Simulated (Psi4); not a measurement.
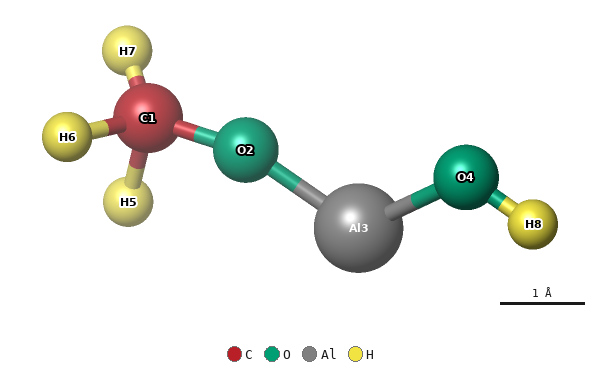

**Figure 1.** The starting structure (ball-and-stick view, seen at a tilt; atoms are numbered from 1 in the order of the input). Sticks mark near contacts. Bond lengths as drawn: Al–O 1.64 to 1.78 Å, C–H 0.98 to 1.32 Å, C–O 1.35 Å and H–O 0.98 Å.

Geometry relaxation of CH$_{4}$AlO$_{2}$ (part 1 of 3)

CH$_{4}$AlO$_{2}$, multiplicity 2, computed with CAM-B3LYP/6-31G, UKS (Psi4 1.11).

The atoms were displaced at random from an optimised geometry.

The program's output
```
gradient() will perform analytic gradient computation.

   => Loading Basis Set <=

    Name: 6-31G
    Role: ORBITAL
    Keyword: BASIS

         ---------------------------------------------------------
                                   SCF
                              UKS Reference
                        1 Threads,   1525 MiB Core
         ---------------------------------------------------------

  ==> Geometry <==

    Molecular point group: c1
    Full point group: C1

    Geometry (in Angstrom), charge = 0, multiplicity = 2:

       Center              X                  Y                   Z               Mass
    ------------   -----------------  -----------------  -----------------  -----------------
         C            0.338686515466     2.232105111306    -0.688371815750    12.000000000000
         O            0.139039428657     0.915987478017    -0.228713364424    15.994914619570
         AL           0.006765739843    -0.779132467022    -0.228428549903    26.981538530000
         O           -0.434097485697    -1.655350587471     1.153149562657    15.994914619570
         H            0.739594278155     2.250031321786    -1.709117248905     1.007825032230
         H           -0.608722770582     2.781931655173    -0.680394058094     1.007825032230
         H            1.043905314160     2.752394280007    -0.031954027792     1.007825032230
         H           -0.705806356415    -1.768450767321     2.061817041839     1.007825032230

  Running in c1 symmetry.

  Rotational constants: A =      1.03071  B =      0.09041  C =      0.08444 [cm^-1]
  Rotational constants: A =  30899.80773  B =   2710.34125  C =   2531.51540 [MHz]
  Nuclear repulsion =  146.830347480152710

  Charge       = 0
  Multiplicity = 2
  Electrons    = 39
  Nalpha       = 20
  Nbeta        = 19

  ==> Algorithm <==

  SCF Algorithm Type is DF.
  DIIS enabled.
  MOM disabled.
  Fractional occupation disabled.
  Guess Type is SAD.
  Energy threshold   = 1.00e-08
  Density threshold  = 1.00e-08
  Integral threshold = 1.00e-12

  ==> Primary Basis <==

  Basis Set: 6-31G
    Blend: 6-31G
    Number of shells: 30
    Number of basis functions: 48
    Number of Cartesian functions: 48
    Spherical Harmonics?: false
    Max angular momentum: 1

  ==> DFT Potential <==

   => LibXC <=

    Version 7.1.2

   => Composite Functional: CAM-B3LYP <=

    CAM-B3LYP Hyb-GGA Exchange-Correlation Functional

    Deriv               =              1
    GGA                 =           TRUE
    Meta                =          FALSE

    Exchange Hybrid     =           TRUE
    MP2 Hybrid          =          FALSE

   => Exchange Functionals <=

    0.3500         Becke 88 [omega = 0.3300]
    0.4600   Short-range recipe for B88 functional - erf [omega = 0.3300]

   => Exact (HF) Exchange <=

    0.4600            HF,LR [omega = 0.3300]
    0.1900               HF

   => Correlation Functionals <=

    0.1900   Vosko, Wilk & Nusair (VWN5)
    0.8100   Lee, Yang & Parr

   => LibXC Density Thresholds  <==

    XC_HYB_GGA_XC_CAM_B3LYP:  1.00E-14

   => Molecular Quadrature <=

    Radial Scheme          =       TREUTLER
    Pruning Scheme         =           NONE
    Nuclear Scheme         =       TREUTLER

    Blocking Scheme        =         OCTREE
    BS radius alpha        =              1
    Pruning alpha          =              1
    Radial Points          =             75
    Spherical Points       =            302
    Total Points           =         174074
    Total Blocks           =           1363
    Max Points             =            256
    Max Functions          =             47
    Weights Tolerance      =       1.00E-15

   => Loading Basis Set <=

    Name: (6-31G AUX)
    Role: JKFIT
    Keyword: DF_BASIS_SCF

  ==> Integral Setup <==

  DFHelper Memory: AOs need 0.026 GiB; user supplied 0.931 GiB.
  SCF_SUBTYPE=INCORE selected. In-core MEM_DF algorithm will be used.
  Using in-core AOs.

  ==> MemDFJK: Density-Fitted J/K Matrices <==

    J tasked:                   Yes
    K tasked:                   Yes
    wK tasked:                  Yes
    Omega:                3.300E-01
    Memory [MiB]:               953
    Algorithm:                 Core
    Schwarz Cutoff:           1E-12
    Mask sparsity (%):       2.9514
    Fitting Condition:        1E-10

   => Auxiliary Basis Set <=

  Basis Set: (6-31G AUX)
    Blend: CC-PVDZ-JKFIT
    Number of shells: 144
    Number of basis functions: 473
    Number of Cartesian functions: 473
    Spherical Harmonics?: false
    Max angular momentum: 3

  Cached 100.0% of DFT collocation blocks in 0.186 [GiB].

  Minimum eigenvalue in the overlap matrix is 1.5622508067E-02.
  Reciprocal condition number of the overlap matrix is 3.4559109096E-03.
    Using symmetric orthogonalization.

  ==> Pre-Iterations <==

  SCF Guess: Superposition of Atomic Densities via on-the-fly atomic UHF (no occupation information).

   -------------------------
    Irrep   Nso     Nmo
   -------------------------
     A         48      48
   -------------------------
    Total      48      48
   -------------------------

  ==> Iterations <==

                           Total Energy        Delta E     RMS |[F,P]|

   @DF-UKS iter SAD:  -432.31576010153020   -4.32316e+02   0.00000e+00
   @DF-UKS iter   1:  -432.91863319320942   -6.02873e-01   1.93501e-02 ADIIS/DIIS
   @DF-UKS iter   2:  -432.49891084792512    4.19722e-01   2.86820e-02 ADIIS/DIIS
   @DF-UKS iter   3:  -433.26846089630806   -7.69550e-01   1.82101e-03 ADIIS/DIIS
   @DF-UKS iter   4:  -433.27022056546821   -1.75967e-03   1.39816e-03 ADIIS/DIIS
   @DF-UKS iter   5:  -433.27193754808940   -1.71698e-03   2.60348e-04 ADIIS/DIIS
   @DF-UKS iter   6:  -433.27202002890721   -8.24808e-05   7.69901e-05 DIIS
   @DF-UKS iter   7:  -433.27203504670661   -1.50178e-05   1.61765e-05 DIIS
   @DF-UKS iter   8:  -433.27203668800576   -1.64130e-06   6.31869e-06 DIIS
   @DF-UKS iter   9:  -433.27203690803736   -2.20032e-07   1.38619e-06 DIIS
   @DF-UKS iter  10:  -433.27203692661982   -1.85825e-08   3.59003e-07 DIIS
   @DF-UKS iter  11:  -433.27203692752880   -9.08983e-10   6.98306e-08 DIIS
   @DF-UKS iter  12:  -433.27203692756052   -3.17186e-11   1.76640e-08 DIIS
   @DF-UKS iter  13:  -433.27203692756257   -2.04636e-12   3.51365e-09 DIIS
  Energy and wave function converged.

  ==> Post-Iterations <==

   Electrons on quadrature grid:
      Nalpha   =   20.0000109197 ; deviation = 1.092e-05
      Nbeta    =   19.0000101188 ; deviation = 1.012e-05
      Ntotal   =   39.0000210385 ; deviation = 2.104e-05

   @Spin Contamination Metric:   1.774974572E-03
   @S^2 Expected:                7.500000000E-01
   @S^2 Observed:                7.517749746E-01
   @S   Expected:                5.000000000E-01
   @S   Observed:                5.000000000E-01

    Orbital Energies [Eh]
    ---------------------

    Alpha Occupied:

       1A    -56.146253     2A    -19.191787     3A    -19.182947
       4A    -10.298077     5A     -4.241497     6A     -2.794902
       7A     -2.793625     8A     -2.792068     9A     -1.054582
      10A     -1.030095    11A     -0.754212    12A     -0.589785
      13A     -0.537083    14A     -0.506365    15A     -0.504996
      16A     -0.374203    17A     -0.373672    18A     -0.344064
      19A     -0.333084    20A     -0.252689

    Alpha Virtual:

      21A      0.029955    22A      0.084080    23A      0.099873
      24A      0.168051    25A      0.189342    26A      0.211347
      27A      0.228631    28A      0.234972    29A      0.237571
      30A      0.247924    31A      0.337773    32A      0.382882
      33A      0.653104    34A      0.656991    35A      0.669727
      36A      0.960241    37A      0.964606    38A      0.986811
      39A      0.996822    40A      1.011656    41A      1.043086
      42A      1.117478    43A      1.118490    44A      1.129423
      45A      1.365976    46A      1.450398    47A      1.559988
      48A      1.795816

    Beta Occupied:

       1A    -56.143320     2A    -19.188791     3A    -19.181218
       4A    -10.297944     5A     -4.236789     6A     -2.791566
       7A     -2.789425     8A     -2.787542     9A     -1.048697
      10A     -1.026822    11A     -0.751121    12A     -0.580219
      13A     -0.529551    14A     -0.505884    15A     -0.503061
      16A     -0.371354    17A     -0.367978    18A     -0.332679
      19A     -0.331939

    Beta Virtual:

      20A     -0.056198    21A      0.048663    22A      0.090335
      23A      0.107357    24A      0.175147    25A      0.193097
      26A      0.226775    27A      0.229107    28A      0.235670
      29A      0.248296    30A      0.250156    31A      0.344950
      32A      0.405604    33A      0.653145    34A      0.657492
      35A      0.672360    36A      0.960870    37A      0.966086
      38A      0.988223    39A      0.997680    40A      1.016804
      41A      1.045112    42A      1.118204    43A      1.120853
      44A      1.134788    45A      1.367897    46A      1.461604
      47A      1.564660    48A      1.797814

    Final Occupation by Irrep:
              A
    DOCC [    19 ]
    SOCC [     1 ]
    NA   [    20 ]
    NB   [    19 ]

  @DF-UKS Final Energy:  -433.27203692756257

   => Energetics <=

    Nuclear Repulsion Energy =            146.8303474801527102
    One-Electron Energy =                -890.4585960606639219
    Two-Electron Energy =                 342.1883431767019488
    DFT Exchange-Correlation Energy =     -31.8321315237532829
    Empirical Dispersion Energy =           0.0000000000000000
    VV10 Nonlocal Energy =                  0.0000000000000000
    Total Energy =                       -433.2720369275625671

  UHF NO Occupations:
  HONO-2 :   18  A 1.9996455
  HONO-1 :   19  A 1.9995538
  HONO-0 :   20  A 1.0000000
  LUNO+0 :   21  A 0.0004462
  LUNO+1 :   22  A 0.0003545
  LUNO+2 :   23  A 0.0000669
  LUNO+3 :   24  A 0.0000077

Computation Completed

Properties will be evaluated at   0.000000,   0.000000,   0.000000 [a0]

Properties computed using the SCF density matrix

 Multipole Moments:

 ------------------------------------------------------------------------------------
     Multipole            Electronic (a.u.)      Nuclear  (a.u.)        Total (a.u.)
 ------------------------------------------------------------------------------------

 L = 1.  Multiply by 2.5417464519 to convert [e a0] to [Debye]
 Dipole X            :         -0.4326797            0.4319531           -0.0007266
 Dipole Y            :         -5.9537625            6.3587587            0.4049962
 Dipole Z            :          0.1170731           -0.1208683           -0.0037952
 Magnitude           :                                                    0.4050146

 ------------------------------------------------------------------------------------

	total time  =          5 seconds =       0.08 minutes

         ------------------------------------------------------------
                                   SCF GRAD
         ------------------------------------------------------------

  ==> Geometry <==

    Molecular point group: c1
    Full point group: C1

    Geometry (in Angstrom), charge = 0, multiplicity = 2:

       Center              X                  Y                   Z               Mass
    ------------   -----------------  -----------------  -----------------  -----------------
         C            0.338686515466     2.232105111306    -0.688371815750    12.000000000000
         O            0.139039428657     0.915987478017    -0.228713364424    15.994914619570
         AL           0.006765739843    -0.779132467022    -0.228428549903    26.981538530000
         O           -0.434097485697    -1.655350587471     1.153149562657    15.994914619570
         H            0.739594278155     2.250031321786    -1.709117248905     1.007825032230
         H           -0.608722770582     2.781931655173    -0.680394058094     1.007825032230
         H            1.043905314160     2.752394280007    -0.031954027792     1.007825032230
         H           -0.705806356415    -1.768450767321     2.061817041839     1.007825032230

  Nuclear repulsion =  146.830347480152710

  ==> Basis Set <==

  Basis Set: 6-31G
    Blend: 6-31G
    Number of shells: 30
    Number of basis functions: 48
    Number of Cartesian functions: 48
    Spherical Harmonics?: false
    Max angular momentum: 1

  ==> DFJKGrad: Density-Fitted SCF Gradients <==

    Gradient:                    1
    J tasked:                  Yes
    K tasked:                  Yes
    wK tasked:                 Yes
    Omega:               3.300E-01
    Integrals threads:           1
    Memory [MiB]:             1144
    Schwarz Cutoff:          1E-12
    Fitting Condition:       1E-10

   => Auxiliary Basis Set <=

  Basis Set: (6-31G AUX)
    Blend: CC-PVDZ-JKFIT
    Number of shells: 144
    Number of basis functions: 473
    Number of Cartesian functions: 473
    Spherical Harmonics?: false
    Max angular momentum: 3

  ==> DFT Potential <==

   => LibXC <=

    Version 7.1.2

   => Composite Functional: CAM-B3LYP <=

    CAM-B3LYP Hyb-GGA Exchange-Correlation Functional

    Deriv               =              1
    GGA                 =           TRUE
    Meta                =          FALSE

    Exchange Hybrid     =           TRUE
    MP2 Hybrid          =          FALSE

   => Exchange Functionals <=

    0.3500         Becke 88 [omega = 0.3300]
    0.4600   Short-range recipe for B88 functional - erf [omega = 0.3300]

   => Exact (HF) Exchange <=

    0.4600            HF,LR [omega = 0.3300]
    0.1900               HF

   => Correlation Functionals <=

    0.1900   Vosko, Wilk & Nusair (VWN5)
    0.8100   Lee, Yang & Parr

   => LibXC Density Thresholds  <==

    XC_HYB_GGA_XC_CAM_B3LYP:  1.00E-14

   => Molecular Quadrature <=

    Radial Scheme          =       TREUTLER
    Pruning Scheme         =           NONE
    Nuclear Scheme         =       TREUTLER

    Blocking Scheme        =         OCTREE
    BS radius alpha        =              1
    Pruning alpha          =              1
    Radial Points          =             75
    Spherical Points       =            302
    Total Points           =         174074
    Total Blocks           =           1363
    Max Points             =            256
    Max Functions          =             47
    Weights Tolerance      =       1.00E-15

  -Total Gradient:
     Atom            X                  Y                   Z
    ------   -----------------  -----------------  -----------------
       1       -0.000021081950    -0.000045276544     0.000001013750
       2        0.000195769573    -0.000117721128    -0.000181587887
       3       -0.000204435071    -0.000170124656     0.000036160027
       4        0.000154686429     0.000155441172     0.000228485989
       5        0.000015453250     0.000218754548     0.000009254428
       6       -0.000057987585    -0.000075545767     0.000037906646
       7       -0.000037903631    -0.000092011059     0.000025047211
       8       -0.000190753409    -0.000211865522     0.000148989196

	total time  =          0 seconds =       0.00 minutes
```

Standard output
```
Step     Time          Energy          fmax
LBFGS:    0 01:00:43   -11788.231128       11.044948
LBFGS:    1 01:00:48   -11789.512522        4.178382
LBFGS:    2 01:00:53   -11789.721294        1.611622
LBFGS:    3 01:00:58   -11789.785620        0.647751
LBFGS:    4 01:01:04   -11789.812965        0.590681
LBFGS:    5 01:01:09   -11789.832472        0.566018
LBFGS:    6 01:01:14   -11789.853711        0.366507
LBFGS:    7 01:01:20   -11789.860842        0.272270
LBFGS:    8 01:01:25   -11789.867381        0.215100
LBFGS:    9 01:01:30   -11789.871848        0.196802
LBFGS:   10 01:01:35   -11789.878609        0.225513
LBFGS:   11 01:01:41   -11789.884199        0.172296
LBFGS:   12 01:01:46   -11789.886984        0.122195
LBFGS:   13 01:01:51   -11789.888334        0.098415
LBFGS:   14 01:01:56   -11789.889198        0.118859
LBFGS:   15 01:02:01   -11789.889824        0.150525
LBFGS:   16 01:02:06   -11789.890536        0.088100
LBFGS:   17 01:02:12   -11789.891476        0.103399
LBFGS:   18 01:02:17   -11789.892514        0.107740
LBFGS:   19 01:02:22   -11789.893930        0.130575
LBFGS:   20 01:02:27   -11789.896381        0.173133
LBFGS:   21 01:02:32   -11789.900047        0.196790
LBFGS:   22 01:02:37   -11789.903854        0.165035
LBFGS:   23 01:02:43   -11789.877449        1.853712
LBFGS:   24 01:02:48   -11789.906703        0.229757
LBFGS:   25 01:02:53   -11789.907649        0.069188
LBFGS:   26 01:02:58   -11789.908685        0.252211
LBFGS:   27 01:03:03   -11789.909473        0.373423
LBFGS:   28 01:03:09   -11789.911101        0.454804
LBFGS:   29 01:03:14   -11789.914571        0.445791
LBFGS:   30 01:03:19   -11789.918928        0.084741
LBFGS:   31 01:03:24   -11789.898314        1.789923
LBFGS:   32 01:03:29   -11789.920858        0.096831
LBFGS:   33 01:03:34   -11789.922174        0.073516
LBFGS:   34 01:03:39   -11789.889413        2.077229
LBFGS:   35 01:03:45   -11789.923469        0.106671
LBFGS:   36 01:03:50   -11789.924470        0.084921
LBFGS:   37 01:03:55   -11789.894117        1.981128
LBFGS:   38 01:04:00   -11789.925426        0.085257
LBFGS:   39 01:04:06   -11789.926210        0.060573
LBFGS:   40 01:04:11   -11789.893277        2.021037
LBFGS:   41 01:04:16   -11789.926907        0.054042
LBFGS:   42 01:04:21   -11789.927490        0.039241
LBFGS:   43 01:04:26   -11789.895673        1.971511
LBFGS:   44 01:04:32   -11789.928085        0.037338
LBFGS:   45 01:04:37   -11789.928575        0.042764
LBFGS:   46 01:04:42   -11789.908825        1.604576
LBFGS:   47 01:04:48   -11789.929175        0.043429
LBFGS:   48 01:04:53   -11789.929644        0.055190
LBFGS:   49 01:04:58   -11789.924438        0.952975
LBFGS:   50 01:05:03   -11789.930347        0.066898
LBFGS:   51 01:05:09   -11789.930759        0.092138
LBFGS:   52 01:05:14   -11789.930818        0.400123
LBFGS:   53 01:05:19   -11789.931418        0.135747
LBFGS:   54 01:05:24   -11789.931605        0.142026
LBFGS:   55 01:05:30   -11789.932111        0.181056
LBFGS:   56 01:05:35   -11789.932382        0.108087
LBFGS:   57 01:05:40   -11789.932650        0.016541
converged: True
C      0.286400     1.379108    -0.637252
O      0.086753     0.062991    -0.177594
Al    -0.045521    -1.632129    -0.177309
O     -0.486384    -2.508347     1.204269
H      0.687307     1.397035    -1.657998
H     -0.661010     1.928935    -0.629275
H      0.991619     1.899398     0.019166
H     -0.758093    -2.621447     2.112937
```

Trajectory as extended XYZ (Å, eV, eV/Å), 57 of the 58 frames kept, from step=0 to step=57
```
8
Properties=species:S:1:pos:R:3:forces:R:3 step=0 energy=-11788.23122
C     0.3394    1.3437   -0.4736   -5.7303  -1.7007  -9.2877
O    -0.0352    0.1530    0.0533    0.4543   1.5106   1.7264
Al   -0.0959   -1.4853    0.0363   -0.3180  -1.9732   0.7589
O    -0.5494   -2.2386    1.5787    0.1456  -0.5016  -0.8222
H     0.6933    1.0034   -1.7006   -0.4144   1.4763   3.0446
H    -0.6310    2.0210   -0.8173    2.0676  -1.5868   1.3331
H     1.0161    1.9999   -0.1963    3.8397   2.4406   2.8864
H    -0.6424   -3.2135    1.5863   -0.0502   0.3363   0.3504
8
Properties=species:S:1:pos:R:3:forces:R:3 step=1 energy=-11789.51262
C     0.2694    1.3299   -0.5931    2.2473   2.2652  -2.6977
O    -0.0169    0.1850    0.0911   -0.2464  -0.1297   0.9052
Al   -0.0886   -1.5030    0.0602   -0.0549  -0.1773   0.1975
O    -0.5355   -2.2353    1.5800    0.0527  -0.3115  -0.3687
H     0.6993    1.0349   -1.6440   -0.6665   0.8167   1.4850
H    -0.5896    2.0088   -0.7851    0.0593  -0.6564   0.2762
H     1.0828    2.0452   -0.1419   -1.2818  -1.6408  -0.2387
H    -0.6312   -3.1982    1.6044   -0.1119  -0.1644   0.4360
8
Properties=species:S:1:pos:R:3:forces:R:3 step=2 energy=-11789.72139
C     0.2878    1.3589   -0.6496    1.0667   0.3672   1.1509
O    -0.0217    0.1855    0.1140    0.1988   1.1775  -0.3086
Al   -0.0923   -1.5113    0.0703    0.0363   0.1243  -0.0747
O    -0.5365   -2.2422    1.5780   -0.0015  -0.3211  -0.1480
H     0.6862    1.0495   -1.6093    0.0864   0.2547  -0.4665
H    -0.5861    1.9943   -0.7725   -0.3157  -0.1243  -0.1114
H     1.0703    2.0252   -0.1335   -0.9456  -1.1922  -0.4918
H    -0.6352   -3.2010    1.6171   -0.1268  -0.2851   0.4460
```

The Psi4 run behind this (8 atoms in its input) took 5.1 min (wall time) on one thread of AMD EPYC 9R45 (Zen 5). The host was shared with other jobs, which can slow a run.
